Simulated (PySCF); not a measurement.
# C3H12FNSi2: what the fields show

```yaml
atoms:
  - { symbol: C, position_ang: [-2.8800, 0.5156, -0.5518] }
  - { symbol: N, position_ang: [-1.4801, 0.5859, -0.1983] }
  - { symbol: Si, position_ang: [-0.6100, -0.7153, 0.4908] }
  - { symbol: F, position_ang: [-0.9428, -1.9749, -0.4671] }
  - { symbol: C, position_ang: [1.2424, -0.3323, 0.4281] }
  - { symbol: C, position_ang: [1.6216, 0.7927, 1.3925] }
  - { symbol: Si, position_ang: [1.8882, 0.0177, -1.3332] }
  - { symbol: H, position_ang: [-3.0876, 1.1871, -1.3867] }
  - { symbol: H, position_ang: [-3.1082, -0.5021, -0.8567] }
  - { symbol: H, position_ang: [-3.5366, 0.7826, 0.2830] }
  - { symbol: H, position_ang: [-1.1965, 1.5257, 0.0285] }
  - { symbol: H, position_ang: [-1.0561, -1.2038, 1.7976] }
  - { symbol: H, position_ang: [1.7440, -1.2407, 0.7763] }
  - { symbol: H, position_ang: [1.2952, 0.5686, 2.4076] }
  - { symbol: H, position_ang: [1.1619, 1.7323, 1.0925] }
  - { symbol: H, position_ang: [2.7004, 0.9419, 1.4116] }
  - { symbol: H, position_ang: [1.5911, -1.1013, -2.2238] }
  - { symbol: H, position_ang: [1.2989, 1.2598, -1.8436] }
  - { symbol: H, position_ang: [3.3443, 0.2001, -1.2549] }
```

Geometry: GFN2-xTB.

These are results of CAM-B3LYP/def2-SVPD, SCF density, gas phase (PySCF 2.14.0), not measurements.

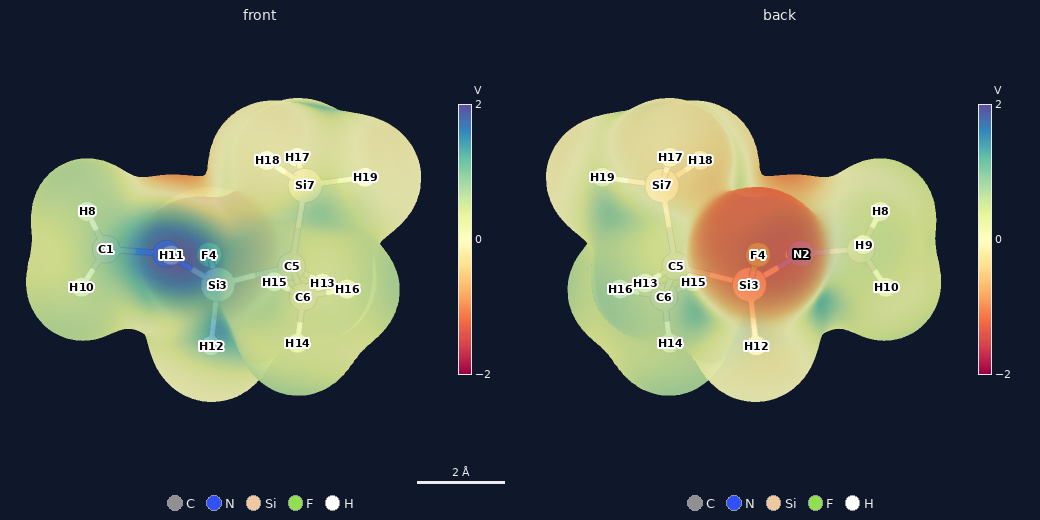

Figure 1. The electrostatic potential painted on the density surface at 0.002 e/bohr³, seen from the front and from behind; red is negative and blue positive.

**Which sites attract a positive test charge, and which a negative one?**

A positive charge is drawn to the negative regions and a negative charge to the positive ones. The most negative region (about −1.3 V) lies over F4, the most positive (about +1.8 V) over H11.

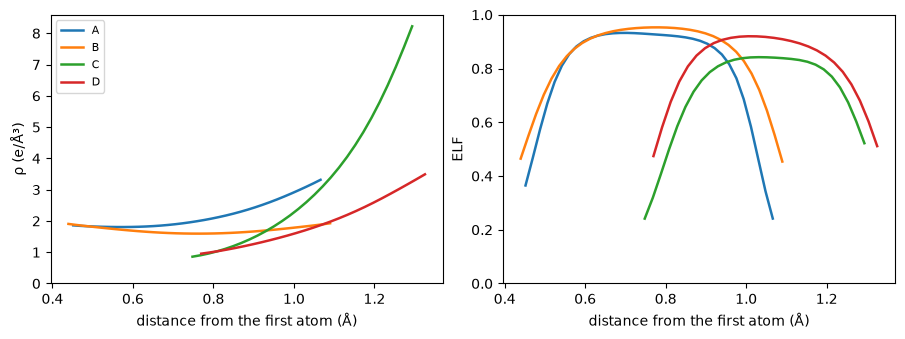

Figure 2. Electron density and electron localisation function along straight lines between neighbouring atoms. The curves leave out the atomic cores.

**Which curve belongs to which contact (C–C, C–N, Si–F and Si–N)? The first atom named is at distance zero.**

Curve A: C–N (1.45 Å): the density is about 1.9 e/Å³ at the midpoint; the ELF peaks at about 0.95 between the atoms; a covalent bond. Curve B: C–C (1.53 Å): ρ at the midpoint is about 1.6 e/Å³; the ELF peaks at about 0.95 between the atoms, as expected for a covalent bond. Curve C: Si–F (1.62 Å): ρ is about 1 e/Å³ halfway; the ELF peaks at about 0.85 in the valence shell of F, 0.6 Å from its nucleus, and is about 0.50 at the midpoint. Curve D: Si–N (1.71 Å): ρ is about 1.1 e/Å³ halfway; the ELF peaks at about 0.90 between the atoms (a polar covalent bond).

Timing: the TDDFT CAM-B3LYP/def2-SVPD run behind this (19 atoms in its input) took 83 s of wall time on one thread of Arm Neoverse V1, with a peak memory of 1.2 GiB. The host was shared, so the time is rough.
